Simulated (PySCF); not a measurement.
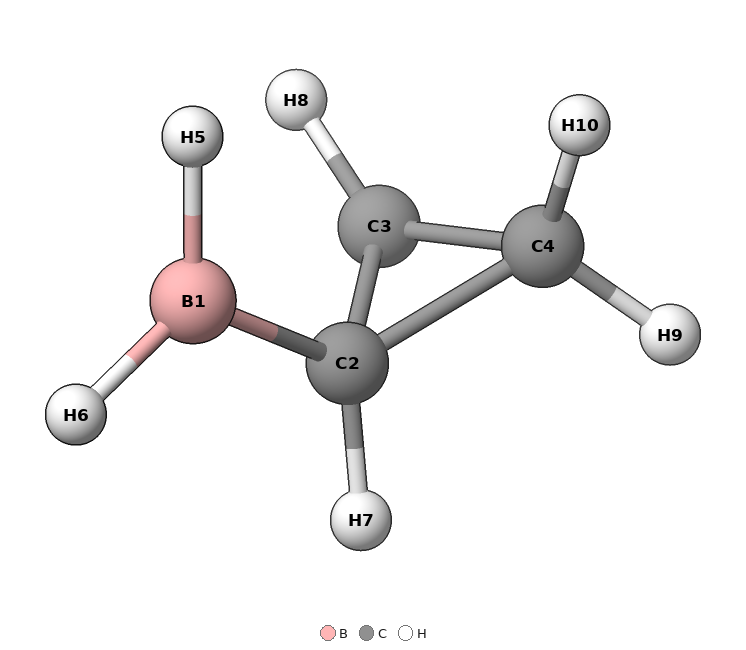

State: neutral, doublet. The geometry was computed by an optimisation with GFN2-xTB. No frequency run is at hand to confirm it as a minimum. Method: UKS B3LYP, pcH-1 on B C H, non-relativistic (PySCF 2.14.0). Fermi-contact and spin-dipolar terms alone, no spin-orbit part.

Question. Which nucleus has the largest dipolar (anisotropic) hyperfine coupling?

Answer. 13C at C3: principal values −74.3, −69.6, 143.8 MHz.

List the isotropic and dipolar parts for the nuclei with the largest dipolar parts, one of each equivalent set.

| atom | isotope | a_iso (MHz) | dipolar part (MHz) |
| --- | --- | --- | --- |
| C3 | 13C | 304.7 | −74.3, −69.6, 143.8 |
| H8 | 1H | −0.5 | −32.6, −3.7, 36.3 |
| H7 | 1H | 98.4 | −6.0, −4.1, 10.1 |
| H9 | 1H | 68.8 | −5.7, −4.3, 10.0 |
| B1 | 11B | 25.5 | −4.4, −2.6, 7.0 |
| H10 | 1H | 54.4 | −4.6, −2.2, 6.8 |
| C2 | 13C | −20.8 | −4.9, −0.8, 5.7 |
| C4 | 13C | −15.0 | −4.2, −1.4, 5.6 |

The geometry is semi-empirical. Around B such bond lengths and angles can be off by a tenth of an ångström or more and by several degrees, and values that hang on the shape move with them.

Timing: the PySCF run behind this (10 atoms in its input) took 14 s of wall time on one thread of Arm Neoverse V2, with a peak memory of 0.58 GiB. The host was shared with other jobs.
